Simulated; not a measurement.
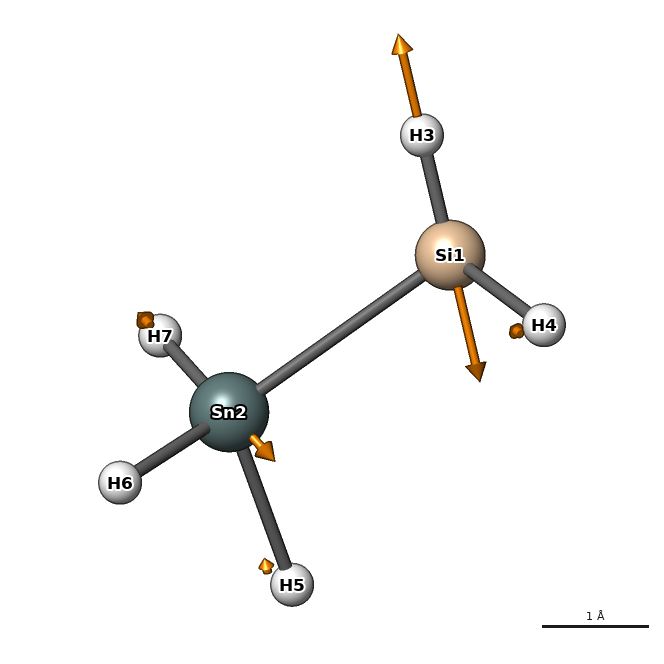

Arrows show the forces on the atoms, 0.08 Å of arrow for 1 eV/Å; forces under a tenth of the largest aren't drawn. The species is neutral and a spin doublet. Level of theory: UHF-CCSD(T) (frozen core)/def2-TZVPP.

On which atom is the force largest, and how large is it?

On Si1: 11.80 eV/Å.

Along which bond is the force strongest?

Si1–H3, now 1.193 Å: the forces push its atoms apart, so a first step downhill lengthens it.

List the force components in the frame of the picture (x right, y up, z towards the viewer), in eV/Å.

```tsv
atom	Fx	Fy	Fz
Si1	2.69	−11.47	−0.65
Sn2	2.81	−3.02	1.64
H3	−2.33	9.89	2.01
H4	−1.24	0.92	−1.65
H5	−0.40	1.75	0.90
H6	0.01	0.35	−0.02
H7	−1.54	1.59	−2.23
```

Cost: the CCSD(T)/def2-TZVPP run behind this (7 atoms in its input) needed 7.2 min on 4 threads (processor not recorded). The program was a development build.
